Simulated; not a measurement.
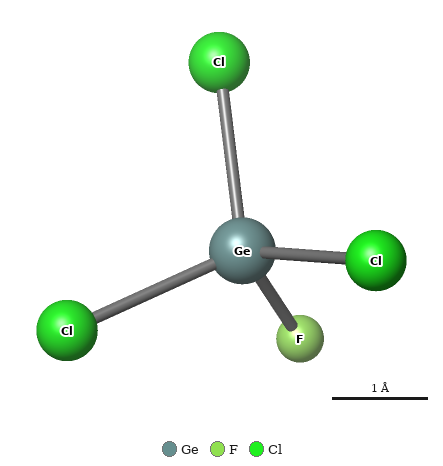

*The starting structure (ball-and-stick view, seen at a tilt). Sticks mark near contacts.*

## GeCl3F: molecular dynamics (part 1 of 5)

System: GeCl3F.
Method: RKS LDA/def2-SVP.

It belongs to a series of runs on one base structure; here: dynamics from the start.

### The input
```yaml
crystal:
  periodic: [false, false, false]
  atoms:
    - { symbol: Ge, position_ang: [0.000382, 0.0, -0.064548] }
    - { symbol: F, position_ang: [0.00021, 0.0, 1.647954] }
    - { symbol: Cl, position_ang: [2.008265, 0.0, -0.706876] }
    - { symbol: Cl, position_ang: [-1.003279, 1.738878, -0.707215] }
    - { symbol: Cl, position_ang: [-1.003279, -1.738878, -0.707215] }
basis:
  gaussian: { orbitals: def2-SVP }
hamiltonian:
  xc: lda
md:
  timestep: 2.0
  n_steps: 166
  ensemble: nvt_langevin
  temperature: 300.0
  initial_velocities: maxwell_boltzmann
  seed: 810024
  friction: 0.005
  temperature_schedule:
    - { n_steps: 41, end_temperature: 300.0 }
    - { n_steps: 125, end_temperature: 75.0 }
```

Hardware: 2 threads of Intel Xeon (Granite Rapids), 32 GiB of memory available, shared host.

Run as:
```bash
dft run input.yaml --threads 2 --pin off --max-ram 3072MiB --backend cpu --events-out ev --progress --plain --runs-dir out
```

### The program's output
```
Engine: dft, x86_64-unknown-linux-gnu
Functional definition: SPW92
  exchange = slater_x
  correlation = pw_c
1084 factors; their error is unknown
mean field evaluation 1: about -96559.7810 eV, gradient 4.0e1 eV
mean field evaluation 2: about -96547.3930 eV, gradient 9.9e1 eV
mean field evaluation 4: about -96562.0610 eV, gradient 4.2e0 eV
mean field evaluation 8: about -96562.0144 eV, gradient 8.2e-2 eV
mean field evaluation 16: about -96562.0144 eV, gradient 5.9e-5 eV
mean field -96562.01436463 eV, -3548.5885758159 hartree, gradient 5.9e-5 eV, S^2 0.000000; 0 other end points of the search recorded, 0 dependent functions left out
the calculation of the forces begins
reference -96562.01439012 eV, -3548.5885767526 hartree; 46, 46 occupied and 54, 54 virtual orbitals, 1084 factors
md step     0: t =     0.00 fs  T =   240.0 K (target 300.0 K)  F+E_penalty+E_count = -96562.01436463 eV  E_kin = 0.155112 eV  (26 SCF iters)
these checks for a lower state are left out or cut short: starts, cluster_reference, orbital_swaps, neighbouring_geometries, increment
1084 factors; their error is unknown
mean field -96562.01295034 eV, -3548.5885238419 hartree, gradient 2.3e-5 eV, S^2 0.000000; 0 other end points of the search recorded, 0 dependent functions left out
the calculation of the forces begins
reference -96562.01297586 eV, -3548.5885247795 hartree; 46, 46 occupied and 54, 54 virtual orbitals, 1084 factors
md step     1: t =     2.00 fs  T =   200.1 K (target 300.0 K)  F+E_penalty+E_count = -96562.01295034 eV  E_kin = 0.129324 eV  (25 SCF iters)
[... from here on the SCF iterations and repeated set-up lines of each step are left out, up to the last step ...]
md step     2: t =     4.00 fs  T =   212.2 K (target 300.0 K)  F+E_penalty+E_count = -96562.00888527 eV  E_kin = 0.137151 eV  (25 SCF iters)
md step     3: t =     6.00 fs  T =   217.0 K (target 300.0 K)  F+E_penalty+E_count = -96562.00173202 eV  E_kin = 0.140263 eV  (25 SCF iters)
md step     4: t =     8.00 fs  T =   241.1 K (target 300.0 K)  F+E_penalty+E_count = -96561.99117349 eV  E_kin = 0.155849 eV  (26 SCF iters)
md step     5: t =    10.00 fs  T =   233.7 K (target 300.0 K)  F+E_penalty+E_count = -96561.97851489 eV  E_kin = 0.151017 eV  (26 SCF iters)
md step     6: t =    12.00 fs  T =   192.8 K (target 300.0 K)  F+E_penalty+E_count = -96561.96725235 eV  E_kin = 0.124605 eV  (25 SCF iters)
md step     7: t =    14.00 fs  T =   197.2 K (target 300.0 K)  F+E_penalty+E_count = -96561.95835814 eV  E_kin = 0.127427 eV  (25 SCF iters)
md step     8: t =    16.00 fs  T =   181.7 K (target 300.0 K)  F+E_penalty+E_count = -96561.95181721 eV  E_kin = 0.117413 eV  (25 SCF iters)
md step     9: t =    18.00 fs  T =   169.4 K (target 300.0 K)  F+E_penalty+E_count = -96561.94654480 eV  E_kin = 0.109468 eV  (25 SCF iters)
md step    10: t =    20.00 fs  T =   173.9 K (target 300.0 K)  F+E_penalty+E_count = -96561.94124737 eV  E_kin = 0.112384 eV  (25 SCF iters)
md step    11: t =    22.00 fs  T =   122.5 K (target 300.0 K)  F+E_penalty+E_count = -96561.93830719 eV  E_kin = 0.079152 eV  (25 SCF iters)
md step    12: t =    24.00 fs  T =   107.5 K (target 300.0 K)  F+E_penalty+E_count = -96561.93759298 eV  E_kin = 0.069507 eV  (25 SCF iters)
md step    13: t =    26.00 fs  T =   100.3 K (target 300.0 K)  F+E_penalty+E_count = -96561.93787029 eV  E_kin = 0.064838 eV  (26 SCF iters)
md step    14: t =    28.00 fs  T =    82.7 K (target 300.0 K)  F+E_penalty+E_count = -96561.94025350 eV  E_kin = 0.053473 eV  (25 SCF iters)
md step    15: t =    30.00 fs  T =   103.2 K (target 300.0 K)  F+E_penalty+E_count = -96561.94566108 eV  E_kin = 0.066697 eV  (25 SCF iters)
md step    16: t =    32.00 fs  T =   117.5 K (target 300.0 K)  F+E_penalty+E_count = -96561.95232291 eV  E_kin = 0.075928 eV  (25 SCF iters)
md step    17: t =    34.00 fs  T =   134.9 K (target 300.0 K)  F+E_penalty+E_count = -96561.95912934 eV  E_kin = 0.087178 eV  (25 SCF iters)
md step    18: t =    36.00 fs  T =   139.5 K (target 300.0 K)  F+E_penalty+E_count = -96561.96516738 eV  E_kin = 0.090140 eV  (25 SCF iters)
md step    19: t =    38.00 fs  T =   160.0 K (target 300.0 K)  F+E_penalty+E_count = -96561.97013991 eV  E_kin = 0.103386 eV  (26 SCF iters)
md step    20: t =    40.00 fs  T =   156.6 K (target 300.0 K)  F+E_penalty+E_count = -96561.97305298 eV  E_kin = 0.101200 eV  (25 SCF iters)
md step    21: t =    42.00 fs  T =   174.3 K (target 300.0 K)  F+E_penalty+E_count = -96561.97372626 eV  E_kin = 0.112635 eV  (25 SCF iters)
md step    22: t =    44.00 fs  T =   172.9 K (target 300.0 K)  F+E_penalty+E_count = -96561.97245770 eV  E_kin = 0.111767 eV  (26 SCF iters)
md step    23: t =    46.00 fs  T =   170.0 K (target 300.0 K)  F+E_penalty+E_count = -96561.96966042 eV  E_kin = 0.109860 eV  (25 SCF iters)
md step    24: t =    48.00 fs  T =   168.6 K (target 300.0 K)  F+E_penalty+E_count = -96561.96703487 eV  E_kin = 0.108971 eV  (25 SCF iters)
md step    25: t =    50.00 fs  T =   164.9 K (target 300.0 K)  F+E_penalty+E_count = -96561.96536402 eV  E_kin = 0.106578 eV  (25 SCF iters)
md step    26: t =    52.00 fs  T =   182.8 K (target 300.0 K)  F+E_penalty+E_count = -96561.96370425 eV  E_kin = 0.118158 eV  (25 SCF iters)
md step    27: t =    54.00 fs  T =   173.0 K (target 300.0 K)  F+E_penalty+E_count = -96561.96308340 eV  E_kin = 0.111793 eV  (25 SCF iters)
md step    28: t =    56.00 fs  T =   190.4 K (target 300.0 K)  F+E_penalty+E_count = -96561.96453072 eV  E_kin = 0.123032 eV  (25 SCF iters)
md step    29: t =    58.00 fs  T =   213.0 K (target 300.0 K)  F+E_penalty+E_count = -96561.96603611 eV  E_kin = 0.137637 eV  (25 SCF iters)
md step    30: t =    60.00 fs  T =   210.2 K (target 300.0 K)  F+E_penalty+E_count = -96561.96613592 eV  E_kin = 0.135864 eV  (25 SCF iters)
md step    31: t =    62.00 fs  T =   220.5 K (target 300.0 K)  F+E_penalty+E_count = -96561.96342203 eV  E_kin = 0.142522 eV  (25 SCF iters)
md step    32: t =    64.00 fs  T =   186.9 K (target 300.0 K)  F+E_penalty+E_count = -96561.95732530 eV  E_kin = 0.120795 eV  (25 SCF iters)
md step    33: t =    66.00 fs  T =   219.6 K (target 300.0 K)  F+E_penalty+E_count = -96561.95001478 eV  E_kin = 0.141925 eV  (25 SCF iters)
md step    34: t =    68.00 fs  T =   205.1 K (target 300.0 K)  F+E_penalty+E_count = -96561.94333347 eV  E_kin = 0.132530 eV  (25 SCF iters)
md step    35: t =    70.00 fs  T =   201.9 K (target 300.0 K)  F+E_penalty+E_count = -96561.93719361 eV  E_kin = 0.130458 eV  (25 SCF iters)
md step    36: t =    72.00 fs  T =   219.9 K (target 300.0 K)  F+E_penalty+E_count = -96561.93329804 eV  E_kin = 0.142092 eV  (25 SCF iters)
md step    37: t =    74.00 fs  T =   253.8 K (target 300.0 K)  F+E_penalty+E_count = -96561.93181163 eV  E_kin = 0.164049 eV  (25 SCF iters)
md step    38: t =    76.00 fs  T =   258.8 K (target 300.0 K)  F+E_penalty+E_count = -96561.93140977 eV  E_kin = 0.167266 eV  (25 SCF iters)
md step    39: t =    78.00 fs  T =   225.0 K (target 300.0 K)  F+E_penalty+E_count = -96561.93108825 eV  E_kin = 0.145427 eV  (25 SCF iters)
md step    40: t =    80.00 fs  T =   206.8 K (target 300.0 K)  F+E_penalty+E_count = -96561.92928339 eV  E_kin = 0.133663 eV  (25 SCF iters)
md step    41: t =    82.00 fs  T =   203.0 K (target 300.0 K)  F+E_penalty+E_count = -96561.92752705 eV  E_kin = 0.131208 eV  (25 SCF iters)
md step    42: t =    84.00 fs  T =   238.8 K (target 299.1 K)  F+E_penalty+E_count = -96561.92703041 eV  E_kin = 0.154366 eV  (25 SCF iters)
md step    43: t =    86.00 fs  T =   244.9 K (target 297.3 K)  F+E_penalty+E_count = -96561.92765096 eV  E_kin = 0.158295 eV  (25 SCF iters)
md step    44: t =    88.00 fs  T =   217.2 K (target 295.5 K)  F+E_penalty+E_count = -96561.92945299 eV  E_kin = 0.140357 eV  (25 SCF iters)
md step    45: t =    90.00 fs  T =   261.6 K (target 293.7 K)  F+E_penalty+E_count = -96561.93193235 eV  E_kin = 0.169101 eV  (25 SCF iters)
md step    46: t =    92.00 fs  T =   282.3 K (target 291.9 K)  F+E_penalty+E_count = -96561.93600638 eV  E_kin = 0.182453 eV  (26 SCF iters)
md step    47: t =    94.00 fs  T =   242.9 K (target 290.1 K)  F+E_penalty+E_count = -96561.94022422 eV  E_kin = 0.156964 eV  (25 SCF iters)
md step    48: t =    96.00 fs  T =   299.6 K (target 288.3 K)  F+E_penalty+E_count = -96561.94276165 eV  E_kin = 0.193621 eV  (25 SCF iters)
md step    49: t =    98.00 fs  T =   270.0 K (target 286.5 K)  F+E_penalty+E_count = -96561.94177600 eV  E_kin = 0.174497 eV  (25 SCF iters)
md step    50: t =   100.00 fs  T =   263.8 K (target 284.7 K)  F+E_penalty+E_count = -96561.93716821 eV  E_kin = 0.170522 eV  (25 SCF iters)
md step    51: t =   102.00 fs  T =   226.7 K (target 282.9 K)  F+E_penalty+E_count = -96561.93039178 eV  E_kin = 0.146493 eV  (25 SCF iters)
md step    52: t =   104.00 fs  T =   197.3 K (target 281.1 K)  F+E_penalty+E_count = -96561.92280048 eV  E_kin = 0.127531 eV  (25 SCF iters)
md step    53: t =   106.00 fs  T =   176.5 K (target 279.3 K)  F+E_penalty+E_count = -96561.91556059 eV  E_kin = 0.114042 eV  (25 SCF iters)
md step    54: t =   108.00 fs  T =   165.8 K (target 277.5 K)  F+E_penalty+E_count = -96561.91002101 eV  E_kin = 0.107134 eV  (25 SCF iters)
md step    55: t =   110.00 fs  T =   179.5 K (target 275.7 K)  F+E_penalty+E_count = -96561.90594349 eV  E_kin = 0.116022 eV  (26 SCF iters)
md step    56: t =   112.00 fs  T =   158.3 K (target 273.9 K)  F+E_penalty+E_count = -96561.90232470 eV  E_kin = 0.102290 eV  (25 SCF iters)
md step    57: t =   114.00 fs  T =   158.7 K (target 272.1 K)  F+E_penalty+E_count = -96561.89984372 eV  E_kin = 0.102550 eV  (25 SCF iters)
md step    58: t =   116.00 fs  T =   139.5 K (target 270.3 K)  F+E_penalty+E_count = -96561.89911041 eV  E_kin = 0.090178 eV  (25 SCF iters)
md step    59: t =   118.00 fs  T =   146.0 K (target 268.5 K)  F+E_penalty+E_count = -96561.90010728 eV  E_kin = 0.094344 eV  (25 SCF iters)
md step    60: t =   120.00 fs  T =   129.1 K (target 266.7 K)  F+E_penalty+E_count = -96561.90200531 eV  E_kin = 0.083435 eV  (25 SCF iters)
md step    61: t =   122.00 fs  T =   119.6 K (target 264.9 K)  F+E_penalty+E_count = -96561.90429840 eV  E_kin = 0.077275 eV  (26 SCF iters)
md step    62: t =   124.00 fs  T =   120.0 K (target 263.1 K)  F+E_penalty+E_count = -96561.90634508 eV  E_kin = 0.077526 eV  (26 SCF iters)
md step    63: t =   126.00 fs  T =   132.1 K (target 261.3 K)  F+E_penalty+E_count = -96561.90795736 eV  E_kin = 0.085399 eV  (25 SCF iters)
md step    64: t =   128.00 fs  T =   157.3 K (target 259.5 K)  F+E_penalty+E_count = -96561.90846525 eV  E_kin = 0.101647 eV  (25 SCF iters)
md step    65: t =   130.00 fs  T =   131.9 K (target 257.7 K)  F+E_penalty+E_count = -96561.90714899 eV  E_kin = 0.085239 eV  (25 SCF iters)
md step    66: t =   132.00 fs  T =   134.5 K (target 255.9 K)  F+E_penalty+E_count = -96561.90547676 eV  E_kin = 0.086928 eV  (25 SCF iters)
md step    67: t =   134.00 fs  T =   148.6 K (target 254.1 K)  F+E_penalty+E_count = -96561.90450715 eV  E_kin = 0.096058 eV  (26 SCF iters)
md step    68: t =   136.00 fs  T =   160.1 K (target 252.3 K)  F+E_penalty+E_count = -96561.90400284 eV  E_kin = 0.103494 eV  (25 SCF iters)
md step    69: t =   138.00 fs  T =   159.9 K (target 250.5 K)  F+E_penalty+E_count = -96561.90432012 eV  E_kin = 0.103365 eV  (26 SCF iters)
md step    70: t =   140.00 fs  T =   148.0 K (target 248.7 K)  F+E_penalty+E_count = -96561.90600734 eV  E_kin = 0.095658 eV  (25 SCF iters)
md step    71: t =   142.00 fs  T =   157.8 K (target 246.9 K)  F+E_penalty+E_count = -96561.90833418 eV  E_kin = 0.102001 eV  (25 SCF iters)
md step    72: t =   144.00 fs  T =   156.4 K (target 245.1 K)  F+E_penalty+E_count = -96561.91098440 eV  E_kin = 0.101095 eV  (25 SCF iters)
md step    73: t =   146.00 fs  T =   157.2 K (target 243.3 K)  F+E_penalty+E_count = -96561.91248561 eV  E_kin = 0.101570 eV  (26 SCF iters)
md step    74: t =   148.00 fs  T =   169.4 K (target 241.5 K)  F+E_penalty+E_count = -96561.91223305 eV  E_kin = 0.109502 eV  (25 SCF iters)
md step    75: t =   150.00 fs  T =   174.0 K (target 239.7 K)  F+E_penalty+E_count = -96561.90997177 eV  E_kin = 0.112450 eV  (25 SCF iters)
md step    76: t =   152.00 fs  T =   182.0 K (target 237.9 K)  F+E_penalty+E_count = -96561.90510025 eV  E_kin = 0.117615 eV  (25 SCF iters)
md step    77: t =   154.00 fs  T =   178.0 K (target 236.1 K)  F+E_penalty+E_count = -96561.90084055 eV  E_kin = 0.115046 eV  (25 SCF iters)
md step    78: t =   156.00 fs  T =   174.1 K (target 234.3 K)  F+E_penalty+E_count = -96561.90078182 eV  E_kin = 0.112530 eV  (25 SCF iters)
md step    79: t =   158.00 fs  T =   203.2 K (target 232.5 K)  F+E_penalty+E_count = -96561.90501149 eV  E_kin = 0.131342 eV  (25 SCF iters)
md step    80: t =   160.00 fs  T =   206.5 K (target 230.7 K)  F+E_penalty+E_count = -96561.91385568 eV  E_kin = 0.133444 eV  (26 SCF iters)
md step    81: t =   162.00 fs  T =   219.4 K (target 228.9 K)  F+E_penalty+E_count = -96561.92580713 eV  E_kin = 0.141769 eV  (25 SCF iters)
md step    82: t =   164.00 fs  T =   270.9 K (target 227.1 K)  F+E_penalty+E_count = -96561.93945579 eV  E_kin = 0.175073 eV  (25 SCF iters)
md step    83: t =   166.00 fs  T =   309.4 K (target 225.3 K)  F+E_penalty+E_count = -96561.95276519 eV  E_kin = 0.199985 eV  (25 SCF iters)
md step    84: t =   168.00 fs  T =   318.8 K (target 223.5 K)  F+E_penalty+E_count = -96561.96326760 eV  E_kin = 0.206026 eV  (26 SCF iters)
md step    85: t =   170.00 fs  T =   316.0 K (target 221.7 K)  F+E_penalty+E_count = -96561.96914784 eV  E_kin = 0.204226 eV  (25 SCF iters)
md step    86: t =   172.00 fs  T =   346.9 K (target 219.9 K)  F+E_penalty+E_count = -96561.97062064 eV  E_kin = 0.224226 eV  (25 SCF iters)
md step    87: t =   174.00 fs  T =   354.9 K (target 218.1 K)  F+E_penalty+E_count = -96561.96855367 eV  E_kin = 0.229368 eV  (25 SCF iters)
md step    88: t =   176.00 fs  T =   319.1 K (target 216.3 K)  F+E_penalty+E_count = -96561.96536384 eV  E_kin = 0.206212 eV  (25 SCF iters)
md step    89: t =   178.00 fs  T =   285.9 K (target 214.5 K)  F+E_penalty+E_count = -96561.96399200 eV  E_kin = 0.184793 eV  (25 SCF iters)
md step    90: t =   180.00 fs  T =   299.4 K (target 212.7 K)  F+E_penalty+E_count = -96561.96620585 eV  E_kin = 0.193476 eV  (25 SCF iters)
md step    91: t =   182.00 fs  T =   313.3 K (target 210.9 K)  F+E_penalty+E_count = -96561.97087704 eV  E_kin = 0.202505 eV  (25 SCF iters)
md step    92: t =   184.00 fs  T =   296.0 K (target 209.1 K)  F+E_penalty+E_count = -96561.97504222 eV  E_kin = 0.191309 eV  (25 SCF iters)
md step    93: t =   186.00 fs  T =   278.4 K (target 207.3 K)  F+E_penalty+E_count = -96561.97710609 eV  E_kin = 0.179955 eV  (25 SCF iters)
md step    94: t =   188.00 fs  T =   282.6 K (target 205.5 K)  F+E_penalty+E_count = -96561.97688175 eV  E_kin = 0.182671 eV  (25 SCF iters)
md step    95: t =   190.00 fs  T =   302.7 K (target 203.7 K)  F+E_penalty+E_count = -96561.97364939 eV  E_kin = 0.195657 eV  (25 SCF iters)
md step    96: t =   192.00 fs  T =   279.9 K (target 201.9 K)  F+E_penalty+E_count = -96561.96602835 eV  E_kin = 0.180909 eV  (26 SCF iters)
md step    97: t =   194.00 fs  T =   246.5 K (target 200.1 K)  F+E_penalty+E_count = -96561.95522334 eV  E_kin = 0.159329 eV  (25 SCF iters)
md step    98: t =   196.00 fs  T =   237.1 K (target 198.3 K)  F+E_penalty+E_count = -96561.94279653 eV  E_kin = 0.153255 eV  (25 SCF iters)
md step    99: t =   198.00 fs  T =   217.5 K (target 196.5 K)  F+E_penalty+E_count = -96561.93089455 eV  E_kin = 0.140538 eV  (26 SCF iters)
md step   100: t =   200.00 fs  T =   214.9 K (target 194.7 K)  F+E_penalty+E_count = -96561.92243521 eV  E_kin = 0.138861 eV  (25 SCF iters)
md step   101: t =   202.00 fs  T =   195.6 K (target 192.9 K)  F+E_penalty+E_count = -96561.91763725 eV  E_kin = 0.126418 eV  (26 SCF iters)
md step   102: t =   204.00 fs  T =   187.0 K (target 191.1 K)  F+E_penalty+E_count = -96561.91574658 eV  E_kin = 0.120844 eV  (25 SCF iters)
md step   103: t =   206.00 fs  T =   181.3 K (target 189.3 K)  F+E_penalty+E_count = -96561.91632912 eV  E_kin = 0.117180 eV  (26 SCF iters)
md step   104: t =   208.00 fs  T =   201.3 K (target 187.5 K)  F+E_penalty+E_count = -96561.91782347 eV  E_kin = 0.130125 eV  (25 SCF iters)
md step   105: t =   210.00 fs  T =   205.8 K (target 185.7 K)  F+E_penalty+E_count = -96561.91925498 eV  E_kin = 0.133037 eV  (26 SCF iters)
md step   106: t =   212.00 fs  T =   208.1 K (target 183.9 K)  F+E_penalty+E_count = -96561.92006888 eV  E_kin = 0.134497 eV  (25 SCF iters)
md step   107: t =   214.00 fs  T =   208.7 K (target 182.1 K)  F+E_penalty+E_count = -96561.92000917 eV  E_kin = 0.134908 eV  (25 SCF iters)
md step   108: t =   216.00 fs  T =   190.7 K (target 180.3 K)  F+E_penalty+E_count = -96561.91994554 eV  E_kin = 0.123234 eV  (26 SCF iters)
md step   109: t =   218.00 fs  T =   192.8 K (target 178.5 K)  F+E_penalty+E_count = -96561.92056239 eV  E_kin = 0.124588 eV  (26 SCF iters)
md step   110: t =   220.00 fs  T =   216.8 K (target 176.7 K)  F+E_penalty+E_count = -96561.92188391 eV  E_kin = 0.140098 eV  (25 SCF iters)
md step   111: t =   222.00 fs  T =   228.5 K (target 174.9 K)  F+E_penalty+E_count = -96561.92390635 eV  E_kin = 0.147660 eV  (26 SCF iters)
md step   112: t =   224.00 fs  T =   228.3 K (target 173.1 K)  F+E_penalty+E_count = -96561.92655991 eV  E_kin = 0.147562 eV  (25 SCF iters)
md step   113: t =   226.00 fs  T =   251.8 K (target 171.3 K)  F+E_penalty+E_count = -96561.92814977 eV  E_kin = 0.162726 eV  (26 SCF iters)
md step   114: t =   228.00 fs  T =   275.8 K (target 169.5 K)  F+E_penalty+E_count = -96561.92795890 eV  E_kin = 0.178251 eV  (25 SCF iters)
md step   115: t =   230.00 fs  T =   278.7 K (target 167.7 K)  F+E_penalty+E_count = -96561.92702998 eV  E_kin = 0.180108 eV  (25 SCF iters)
md step   116: t =   232.00 fs  T =   281.9 K (target 165.9 K)  F+E_penalty+E_count = -96561.92567962 eV  E_kin = 0.182196 eV  (25 SCF iters)
md step   117: t =   234.00 fs  T =   272.2 K (target 164.1 K)  F+E_penalty+E_count = -96561.92392363 eV  E_kin = 0.175912 eV  (25 SCF iters)
```

The LDA/def2-SVP dynamics run behind this (5 atoms in its input) took 83 s (wall time) on 2 threads of Intel Xeon 6975P-C (Granite Rapids). The machine was shared with other jobs. The program was a development build.
